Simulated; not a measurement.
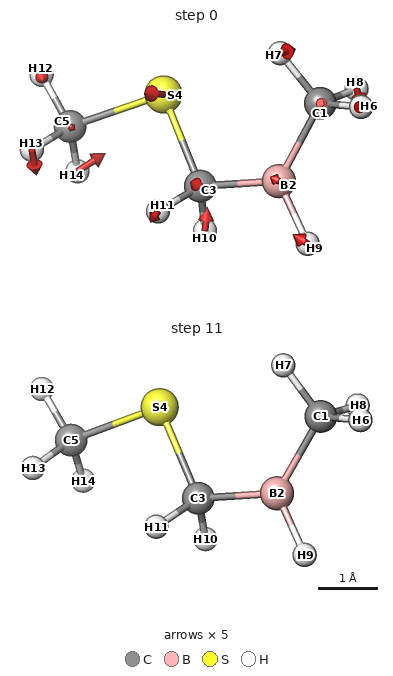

The structure of C3H9BS before (top) and after (bottom) a relaxation, at one scale. The red arrows give the displacements, magnified 5 times.

The picture is a ball-and-stick view, seen at a tilt.

The start comes from PBE-D4/def2-SVP.

Level of theory: RKS PBE0-D4/def2-TZVP.

The input:
```yaml
crystal:
  periodic: [false, false, false]
  atoms:
    - {symbol: C, position_ang: [-1.883086, 0.866238, 1.251056]}
    - {symbol: B, position_ang: [-0.760980, 1.411909, 0.313416]}
    - {symbol: C, position_ang: [0.342594, 0.514848, -0.357404]}
    - {symbol: S, position_ang: [0.147354, -1.280730, -0.139917]}
    - {symbol: C, position_ang: [1.693873, -1.866478, -0.896143]}
    - {symbol: H, position_ang: [-2.336790, 1.613821, 1.929870]}
    - {symbol: H, position_ang: [-1.597135, -0.049684, 1.808540]}
    - {symbol: H, position_ang: [-2.695250, 0.542653, 0.552091]}
    - {symbol: H, position_ang: [-0.707659, 2.603774, 0.039284]}
    - {symbol: H, position_ang: [0.450226, 0.782030, -1.434104]}
    - {symbol: H, position_ang: [1.297909, 0.862785, 0.113946]}
    - {symbol: H, position_ang: [1.690254, -2.972135, -0.833126]}
    - {symbol: H, position_ang: [2.583881, -1.484317, -0.354132]}
    - {symbol: H, position_ang: [1.761708, -1.574113, -1.964576]}
basis:
  gaussian: {orbitals: def2-TZVP}
hamiltonian: {xc: pbe0, dispersion: d4}
relax: {f_tol: 0.005, max_steps: 150}
```

Q: What changed between the two?

A: Over 9 accepted moves (11 points after the start) the energy falls by 5.90 kJ/mol. The largest force component goes from 0.56 to 0.0028 eV/Å. The line search rejected the trial steps at points 3, 9 of the run, counted from 0. S4 moves most after the best rigid fit: 0.13 Å. Largest moves by element: S 0.13 Å, H 0.12 Å, C 0.06 Å, B 0.04 Å. Near-neighbour distances that change, for instance: C3–S4 1.819 → 1.796 Å, B2–H9 1.224 → 1.203 Å, C1–H8 1.119 → 1.103 Å, C1–H6 1.107 → 1.091 Å. Bond angles that change, for instance: B2–C3–H11 104.0° → 106.4°.

Timing: a run of the PBE0-D4/def2-TZVP relaxation behind this (14 atoms in its input) took 55 s (wall time) on 4 threads of Arm Neoverse V1. The command was `dft run in.yaml --threads 4 --pin off --events-out ev --progress --plain --max-ram 10444MiB`. The host was shared, so the time is rough. The program was a development build.
